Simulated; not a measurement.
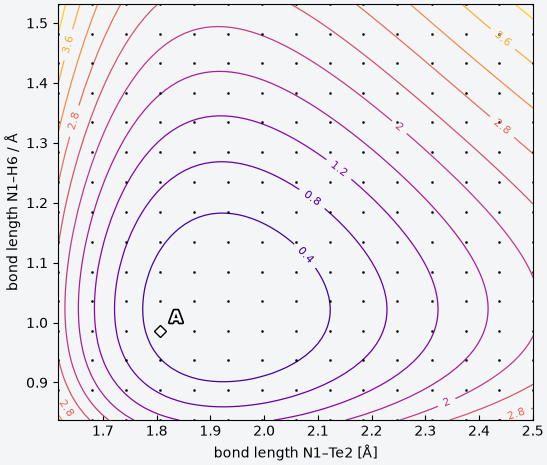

CH₂NOTe, SMILES N[Te][C+]=O, charge +1. 
- The first coordinate is: bond length N1–Te2; the second: bond length N1–H6.
- Nothing is relaxed (all other coordinates rigid).
- Grid: 15 × 15 points.
- Points are written as (first, second).
- Energies are in eV, from the relaxed molecule at the same level.
- The reference is spin-restricted, which grows unreliable where a bond is stretched far.
- Theory: RKS SPW92 (LDA)/def2-TZVP.

The picture shows contour lines labelled in eV, dots at the grid points, the point A. Between grid points the surface is interpolated.

Question: Is A at rest? If not, where is it pushed?

Answer: A, at (1.806 Å, 0.986 Å), is not a stationary point. The computed force is 4.4 eV for each Å towards larger values of bond length N1–Te2 and 1.7 eV for each Å towards larger values of bond length N1–H6.

Cost: the run behind this (6 atoms in its input) took 8.7 min of wall time on one thread of Intel Xeon Platinum 8375C (Ice Lake). The host was shared, and the program was a development build.
